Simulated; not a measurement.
# I(V) of Cr(110) / 5.5 Å vacuum / V(110), part 2 of 2

How does Cr(110) / 5.5 Å vacuum / V(110) conduct as the bias rises, and where does the voltage fall?

unnamed code; plane-wave DFT, PBE, PAW files; density and current solved under bias between two reservoirs (Landauer), atoms on ideal sites; PAW set soft_1 (the session's first sound run).

So far: Set-up; Current against voltage.

### Step 2. Current against voltage (continued)

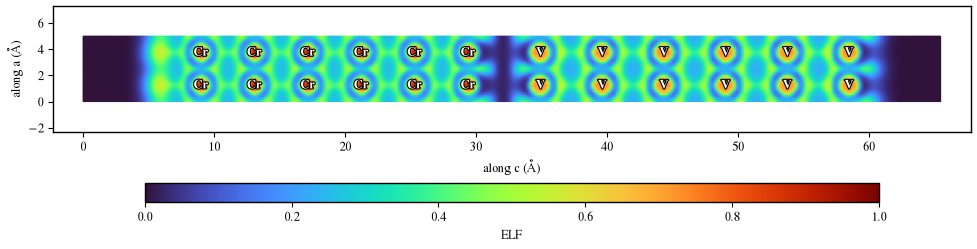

ELF in the ca plane at fractional y = 0.500, with atoms of Cr and V within 0.2 Å of it. It is the smooth field of the valence electrons, not physical close to the nuclei.

The biased cycles converged, and the potential of a lead differs from one period to the next by at most 59 meV, more than the few hundredths of an eV wanted.

By hand: at 0.6 V the transmission averages 0.0129 per spin between −V/2 and V/2, so I ≈ G0 T V = 7.748×10⁻⁵ S × 0.0129 × 0.6 V = 6.0e-7 A, against 6.2e-7 A from the program's sum.

### Step 3. Slope of the curve

This step: plane-wave DFT, PBE, PAW files; density and current solved under bias between two reservoirs (Landauer), differences of the sweep; PAW set soft_1.

The dI/dV by differences by bias:

| bias (V) | dI/dV by differences (G0 a cell) |
| --- | --- |
| -0.450 | 0.0949 |
| -0.150 | 0.0872 |
| 0.150 | 0.0407 |
| 0.450 | -0.0142 |

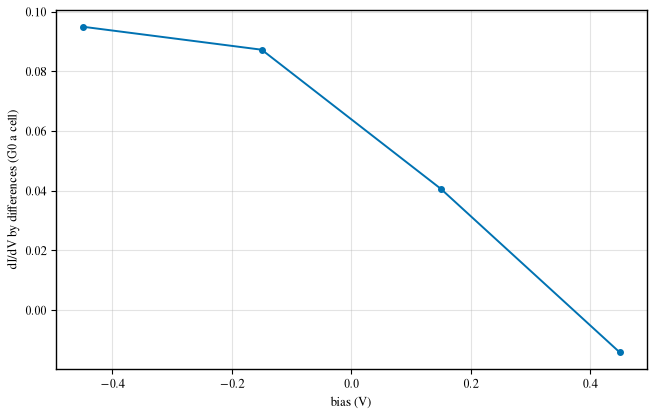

dI/dV by differences, plotted against bias.

Rectification, by row:

| \|V\| (V) | I(+V) / \|I(-V)\| |
| --- | --- |
| 0.3 | 0.466 |
| 0.6 | 0.1453 |

### Step 4. The same junction, with changed settings: kpoints.mp_grid.shift = [0.5, 0.5, 0.0]

The run is repeated with changed settings as a check of sensitivity.

This step: plane-wave DFT, PBE, PAW files; density and current solved under bias between two reservoirs (Landauer), atoms on ideal sites; changed: kpoints.mp_grid.shift = [0.5, 0.5, 0.0]; PAW set soft_1.

The input, input.yaml:

```yaml
crystal:
  lattice:
    - [1.44195, -2.0392252463, 0.0]
    - [1.44195, 2.0392252463, 0.0]
    - [0.0, 0.0, 65.4890959254]
  atoms:
    - { symbol: Cr, position: [0.0, 0.0, 0.1068880231] }
    - { symbol: Cr, position: [0.5, 0.5, 0.1380264167] }
    - { symbol: Cr, position: [0.0, 0.0, 0.1691648104] }
    - { symbol: Cr, position: [0.5, 0.5, 0.200303204] }
    - { symbol: Cr, position: [0.0, 0.0, 0.2314415976] }
    - { symbol: Cr, position: [0.5, 0.5, 0.2625799912] }
    - { symbol: Cr, position: [0.0, 0.0, 0.2937183848] }
    - { symbol: Cr, position: [0.5, 0.5, 0.3248567784] }
    - { symbol: Cr, position: [0.0, 0.0, 0.355995172] }
    - { symbol: Cr, position: [0.5, 0.5, 0.3871335656] }
    - { symbol: Cr, position: [0.0, 0.0, 0.4182719593] }
    - { symbol: Cr, position: [0.5, 0.5, 0.4494103529] }
    - { symbol: V, position: [0.5, 0.5, 0.5333937996] }
    - { symbol: V, position: [0.0, 0.0, 0.5693656173] }
    - { symbol: V, position: [0.5, 0.5, 0.6053374351] }
    - { symbol: V, position: [0.0, 0.0, 0.6413092528] }
    - { symbol: V, position: [0.5, 0.5, 0.6772810705] }
    - { symbol: V, position: [0.0, 0.0, 0.7132528882] }
    - { symbol: V, position: [0.5, 0.5, 0.749224706] }
    - { symbol: V, position: [0.0, 0.0, 0.7851965237] }
    - { symbol: V, position: [0.5, 0.5, 0.8211683414] }
    - { symbol: V, position: [0.0, 0.0, 0.8571401591] }
    - { symbol: V, position: [0.5, 0.5, 0.8931119769] }
kpoints:
  mp_grid: { grid: [8, 8, 1], shift: [0.5, 0.5, 0.0] }
hamiltonian:
  xc: pbe
  pseudopotentials: { kind: paw, paw: { folder: soft_1 } }
scf:
  occupations: { method: fermi_dirac, width: 0.1 }
  max_iter: 80
output:
  current_voltage:
    leads: [[5, 7], [16, 18]]
    bias: [0.3, -0.3, 0.6, -0.6]
    kmesh: [24, 24]
    de: 0.036
    electrode_ends: [11, 12]
  write_potential: true
  write_density: true
  volumetric_format: npy
```

Command:

```
$ dft run input.yaml --threads 4 --pin off --max-ram 15360MiB --backend cpu --events-out ev --progress --plain --runs-dir out
```

Numbers of over 12 decimals in the logs are rounded to 6 here.

Log:

```text
[...]
Crystal: 23 atoms, lattice volume = 385.136 Å³
Basis set: ecut = 420 eV, 7473 PW (Γ)
Bands: 187, of which v1, the nominal top of the filled ones, is band 156 counted from 1 (155 counted from 0)
Symmetry: 4 space group operations
[...]
k-points: 20 of 64
[...]
SCF iter   1: F=—  HF=-72618.324715 eV  |F-HF|=—  |Δ(HF+E_count)|=         —  Δρ=2.77e-1  dr2=3.16e4  ethr=3.10e-3  ⟨swp⟩=8.2  Hψ=16151  notcnv=0
[...]
SCF iter  20: F=-72564.785583 eV  HF=-72564.785583 eV  |F-HF|=1.94e-8  |Δ(HF+E_count)|=   8.06e-9  Δρ=1.47e-6  dr2=2.63e-8  ethr=3.22e-11  ⟨swp⟩=10.1  Hψ=18508  notcnv=0
SCF 1 converged in 20 iterations: F = -72564.785583 eV  dr2 = 2.63e-8
[...]
bias +0 V, iteration  1: dr2 1.40e-1 eV, mean Fermi level 12.2848 eV
bias +0 V, iteration  2: dr2 2.46e-3 eV, mean Fermi level 12.2872 eV
bias +0 V, iteration  3: dr2 1.11e-3 eV, mean Fermi level 12.2851 eV
bias +0 V, iteration  4: dr2 1.23e-4 eV, mean Fermi level 12.2860 eV
bias +0 V, iteration  5: dr2 2.43e-5 eV, mean Fermi level 12.2861 eV
bias +0 V, iteration  6: dr2 2.08e-6 eV, mean Fermi level 12.2863 eV
bias +0 V, iteration  7: dr2 1.32e-7 eV, mean Fermi level 12.2863 eV
bias +0 V, iteration  8: dr2 1.06e-7 eV, mean Fermi level 12.2864 eV
bias +0 V, iteration  9: dr2 2.81e-8 eV, mean Fermi level 12.2864 eV
bias +0.3 V, iteration  1: dr2 5.64e2 eV, mean Fermi level 12.3185 eV
bias +0.3 V, iteration  2: dr2 7.43e1 eV, mean Fermi level 12.3042 eV
bias +0.3 V, iteration  3: dr2 1.63e1 eV, mean Fermi level 12.2881 eV
bias +0.3 V, iteration  4: dr2 7.40e-1 eV, mean Fermi level 12.2891 eV
bias +0.3 V, iteration  5: dr2 1.49e-2 eV, mean Fermi level 12.2884 eV
bias +0.3 V, iteration  6: dr2 3.86e-5 eV, mean Fermi level 12.2883 eV
bias +0.3 V, iteration  7: dr2 7.81e-5 eV, mean Fermi level 12.2883 eV
bias +0.3 V, iteration  8: dr2 3.48e-5 eV, mean Fermi level 12.2883 eV
bias +0.3 V, iteration  9: dr2 1.67e-6 eV, mean Fermi level 12.2883 eV
bias +0.3 V, iteration 10: dr2 8.50e-8 eV, mean Fermi level 12.2883 eV
bias -0.3 V, iteration  1: dr2 3.31e-1 eV, mean Fermi level 12.2843 eV
bias -0.3 V, iteration  2: dr2 4.58e-2 eV, mean Fermi level 12.2844 eV
bias -0.3 V, iteration  3: dr2 1.15e-3 eV, mean Fermi level 12.2840 eV
bias -0.3 V, iteration  4: dr2 1.85e-4 eV, mean Fermi level 12.2843 eV
bias -0.3 V, iteration  5: dr2 1.24e-5 eV, mean Fermi level 12.2842 eV
bias -0.3 V, iteration  6: dr2 6.13e-6 eV, mean Fermi level 12.2843 eV
bias -0.3 V, iteration  7: dr2 4.31e-7 eV, mean Fermi level 12.2843 eV
bias -0.3 V, iteration  8: dr2 1.04e-7 eV, mean Fermi level 12.2843 eV
bias -0.3 V, iteration  9: dr2 8.53e-8 eV, mean Fermi level 12.2843 eV
bias +0.6 V, iteration  1: dr2 1.59e0 eV, mean Fermi level 12.2907 eV
bias +0.6 V, iteration  2: dr2 5.16e-2 eV, mean Fermi level 12.2912 eV
bias +0.6 V, iteration  3: dr2 1.42e-2 eV, mean Fermi level 12.2894 eV
bias +0.6 V, iteration  4: dr2 1.13e-3 eV, mean Fermi level 12.2900 eV
bias +0.6 V, iteration  5: dr2 2.26e-4 eV, mean Fermi level 12.2902 eV
bias +0.6 V, iteration  6: dr2 1.94e-5 eV, mean Fermi level 12.2902 eV
bias +0.6 V, iteration  7: dr2 3.19e-5 eV, mean Fermi level 12.2902 eV
bias +0.6 V, iteration  8: dr2 2.24e-6 eV, mean Fermi level 12.2903 eV
bias +0.6 V, iteration  9: dr2 1.68e-6 eV, mean Fermi level 12.2903 eV
bias +0.6 V, iteration 10: dr2 8.26e-7 eV, mean Fermi level 12.2903 eV
bias +0.6 V, iteration 11: dr2 6.45e-8 eV, mean Fermi level 12.2903 eV
bias -0.6 V, iteration  1: dr2 2.35e0 eV, mean Fermi level 12.2834 eV
bias -0.6 V, iteration  2: dr2 9.13e-1 eV, mean Fermi level 12.2834 eV
bias -0.6 V, iteration  3: dr2 1.46e-1 eV, mean Fermi level 12.2826 eV
bias -0.6 V, iteration  4: dr2 2.74e-2 eV, mean Fermi level 12.2829 eV
bias -0.6 V, iteration  5: dr2 4.74e-3 eV, mean Fermi level 12.2830 eV
bias -0.6 V, iteration  6: dr2 4.73e-5 eV, mean Fermi level 12.2831 eV
bias -0.6 V, iteration  7: dr2 1.98e-5 eV, mean Fermi level 12.2831 eV
bias -0.6 V, iteration  8: dr2 6.70e-6 eV, mean Fermi level 12.2831 eV
bias -0.6 V, iteration  9: dr2 1.82e-6 eV, mean Fermi level 12.2831 eV
bias -0.6 V, iteration 10: dr2 2.91e-7 eV, mean Fermi level 12.2831 eV
bias -0.6 V, iteration 11: dr2 4.33e-8 eV, mean Fermi level 12.2831 eV
transmission: 523 of 5181 steps passed
transmission: 1043 of 5181 steps passed
[...]
transmission: 5181 of 5181 steps passed
[...]
SCF converged after 20 iterations
Free energy (F): -72564.785583 eV
[...]
Internal energy: -72563.782020 eV  (E = F + TS)
E sigma→0 (E₀):  -72564.283801 eV
Entropy (-TS):   -1.003563 eV (-43.633 meV/atom)
Fermi energy:    12.283940 eV
[...]
--- Band table (eV; the first three rows and the last of 20) ---
  k-point 0: bands = [... 152 lower, 11.8121, 11.8286, 11.8303, 11.9118, 11.9372, 11.9765, 12.0308, 12.0798, ... 58 higher]
  k-point 1: bands = [... 152 lower, 11.6661, 11.7685, 11.7730, 11.8689, 11.8895, 11.9590, 12.1048, 12.1610, ... 58 higher]
  k-point 2: bands = [... 152 lower, 11.9856, 12.1020, 12.1737, 12.2768, 12.3639, 12.4306, 12.5092, 12.5376, ... 58 higher]
  k-point 19: bands = [... 152 lower, 12.9648, 12.9937, 13.0416, 13.1082, 13.2461, 13.2493, 13.2788, 13.3016, ... 58 higher]
--- Current–voltage curve ---
[...]
electrodes : end at 29.43 and 34.93 Å
  density    : 407 bands, filled at a thermal energy of 1.000e-1 eV; current at 300 K
[...]
-0.3    -2.1914e-6          -2.1625e-6           -2.1626e-6       1.9255e-7     -0.279          -9.40e-4           26.9   9
[...]
-0.6    -4.3708e-6          -4.1245e-6           -4.3680e-6       2.9382e-7     -0.555          -2.02e-3           28.5   11
  At 0 V the conductance is 5.8749e-6 S, 9.9897e13 S/m².
```

Elapsed: 30 min, on 4 threads of Arm Neoverse V2, shared host; peak memory 5.1 GiB; 1.8 h of CPU time.

This step gave:

* free energy: -72564.7856 eV
* energy at zero smearing: -72564.2838 eV
* Fermi energy: 12.28 eV
* conductance at 0 V: 9.99e13 S/m²
* conductance at 0 V per cell: 0.07582 G₀
* current at 0.3 V: 1.10e-6 A
* voltage drop at 0.3 V: 0.2906 V
* current at -0.3 V: -2.19e-6 A
* voltage drop at -0.3 V: -0.2787 V
* current at 0.6 V: 8.10e-7 A
* voltage drop at 0.6 V: 0.5864 V
* current at -0.6 V: -4.37e-6 A
* voltage drop at -0.6 V: -0.5548 V
* I/V at the lowest positive bias, per cell: 0.04745 G₀

Cell area 5.881 Å². Current through one cell, I against bias:

| bias (V) | current through one cell, I (μA) |
| --- | --- |
| -0.600 | -4.37 |
| -0.300 | -2.19 |
| 0.000 | 0 |
| 0.300 | 1.10 |
| 0.600 | 0.810 |

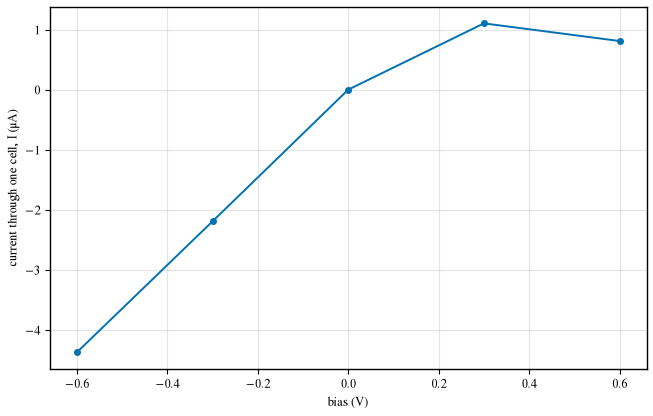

Current through one cell, I against bias.

Curves for up to five of the biases; the window between the two Fermi levels is ±V/2. Table of transmission per spin, zone mean by energy, zero at the mean Fermi level; read off at these points:

| energy (eV) | 0 V | 0.3 V | -0.3 V | 0.6 V | -0.6 V |
| --- | --- | --- | --- | --- | --- |
| -0.40 | - | 0.0371 | 0.0748 | 0.0380 | 0.0813 |
| -0.32 | - | 0.0423 | 0.0911 | 0.0133 | 0.0808 |
| -0.20 | 0.0863 | 0.0324 | 0.0915 | 0.0184 | 0.110 |
| -0.14 | 0.0941 | 0.0356 | 0.0981 | 0.0144 | 0.118 |
| -0.11 | 0.0867 | 0.0652 | 0.0993 | 0.0122 | 0.109 |
| -0.07 | 0.0803 | 0.0619 | 0.115 | 0.00907 | 0.107 |
| 0.00 | 0.0730 | 0.0581 | 0.106 | 0.00680 | 0.113 |
| 0.07 | 0.0735 | 0.0373 | 0.0837 | 0.0381 | 0.116 |
| 0.20 | 0.0334 | 0.0279 | 0.0514 | 0.0114 | 0.0683 |
| 0.40 | - | 0.00817 | 0.0267 | 0.00421 | 0.0294 |

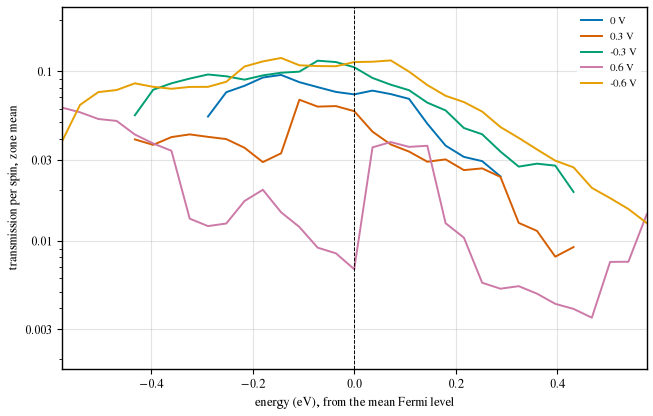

Transmission per spin, zone mean against energy.

Table of open channels of the leads at 0 V, zone mean by energy, zero at the Fermi level:

| energy (eV) | channels left | channels right |
| --- | --- | --- |
| -0.288 | 0.799 | 1.35 |
| -0.252 | 0.840 | 1.38 |
| -0.216 | 0.806 | 1.44 |
| -0.180 | 0.785 | 1.42 |
| -0.144 | 0.792 | 1.38 |
| -0.108 | 0.792 | 1.33 |
| -0.072 | 0.806 | 1.24 |
| -0.036 | 0.840 | 1.21 |
| 0.000 | 0.854 | 1.18 |
| 0.036 | 0.872 | 1.19 |
| 0.072 | 0.889 | 1.10 |
| 0.108 | 0.969 | 1.06 |
| 0.144 | 1.01 | 1.05 |
| 0.180 | 1.02 | 1.06 |
| 0.216 | 1.06 | 1.06 |
| 0.252 | 1.08 | 1.05 |
| 0.288 | 1.14 | 0.976 |

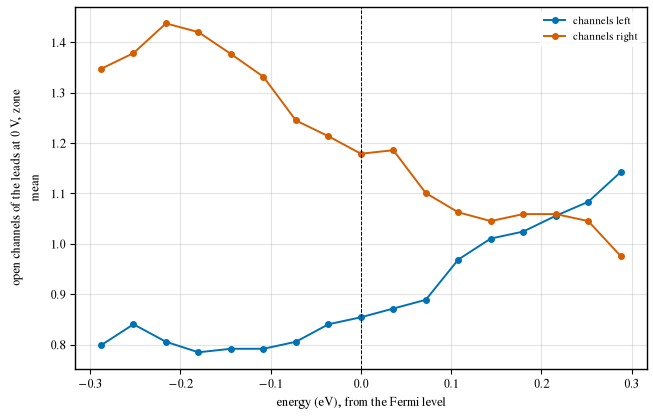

Open channels of the leads at 0 V, zone mean against energy.

Hartree potential energy less that at 0 V, planar mean against z:

| z (Å) | 0.3 V (eV) | -0.3 V (eV) | 0.6 V (eV) | -0.6 V (eV) |
| --- | --- | --- | --- | --- |
| 0 | -0.00139 | 9.8e-4 | -0.00156 | 0.00387 |
| 10 | 0.152 | -0.152 | 0.304 | -0.303 |
| 20 | 0.148 | -0.141 | 0.299 | -0.281 |
| 30 | 0.147 | -0.141 | 0.288 | -0.279 |
| 40 | -0.145 | 0.138 | -0.289 | 0.276 |
| 50 | -0.147 | 0.146 | -0.295 | 0.293 |
| 60 | -0.151 | 0.150 | -0.301 | 0.302 |

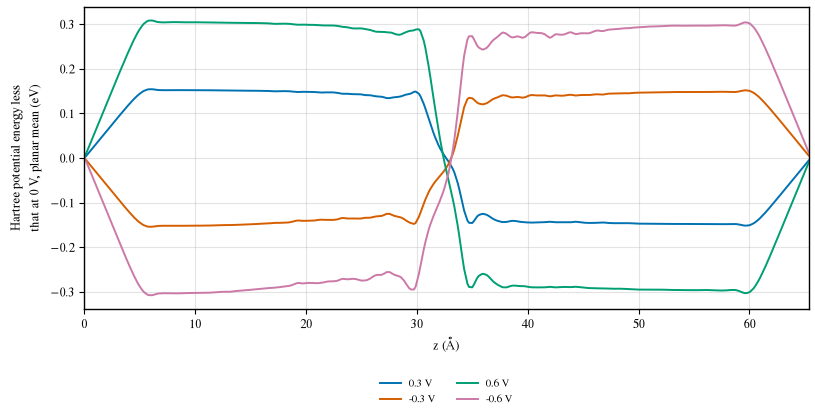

Hartree potential energy less that at 0 V, planar mean against z.

With the changed settings the conductance at 0 V moves by 4.5 % from the earlier run's 9.6e13 S/m².

### Step 5. Summary of results

```json
{
  "conductance at 0 V": "9.6e13 S/m²",
  "current density at -0.6 V": "-7.20e13 A/m²",
  "current density at -0.3 V": "-3.45e13 A/m²",
  "current density at 0.3 V": "1.61e13 A/m²",
  "current density at 0.6 V": "1.05e13 A/m²",
  "voltage drop at 0.6 V": "0.585 V"
}
```

The junction passes 1.0e13 A/m² at 0.6 V and has a conductance of 9.6e13 S/m² at 0 V. With 0.073 G0 per surface cell the junction lies between tunnelling and contact. 97.6 % of the bias falls between the cuts in the two leads at 0.6 V, the rest at the reservoirs. From 0.3 to 0.6 V in size, I/V changes by a factor of 0.33 on the positive branch (sublinear) and 1.0 on the negative one (near linear). The current falls between 0.3 and 0.6 V, a negative differential conductance; with so few voltages its onset is rough. The conductance at 0 V is 1.8 times I/V at 0.3 V: the 0 V transmission averaged over ±0.15 eV is 0.071; the step from there to 0.041 is the change of the transmission under bias. At ±0.6 V the current is 6.9 times larger when the upper lead has the higher Fermi level, and the half mesh gives the same sense (7.0). The leads' potential fails to repeat by up to 59 meV, more than the few hundredths of an eV wanted. On every other k-point the current differs by up to 28 % (at 0.3 V), so the mesh isn't converged. The runs have no spin polarisation, although Cr can order magnetically, which would change the channels. V(110) is compressed by 4.7 % in plane to fit Cr(110), at its own atomic volume.

[Logs are printed without paths, hosts, clocks, repeated set-up lines and the standing remarks that a program may print on its own settings, such as how far it seeks lower states.]

[Hosts, paths, dates, database ids (printed as entryN), source tags and the programs' standing remarks are cut or masked in the printed files.]
